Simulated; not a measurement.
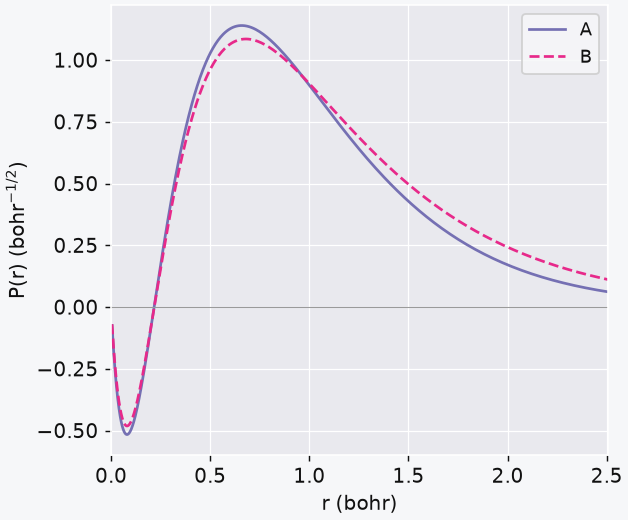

Two charge states of neon were computed: Ne in [He] 2s2 2p6; Ne²⁺ in [He] 2s2 2p4 (both spins equally filled). Computed with the in-house radial solver: scalar-relativistic Kohn-Sham, r2SCAN, spin-polarised, spherical densities, finite nucleus.

The plot shows P(r) = r R(r) of the 2s up orbital in both runs (large components where relativistic).

Question: Assign A and B.

Answer: A is Ne²⁺ in [He] 2s2 2p4 (both spins equally filled) (⟨r⟩ = 0.827 bohr, eigenvalue −80.3 eV); B is Ne in [He] 2s2 2p6 (⟨r⟩ = 0.895 bohr, eigenvalue −38.4 eV). Fewer electrons screen less, so the orbital shrinks.

Cost: of two timed runs behind this, the shorter took 0.13 s of wall time and the longer 5.3 s, on one thread (processor not recorded).
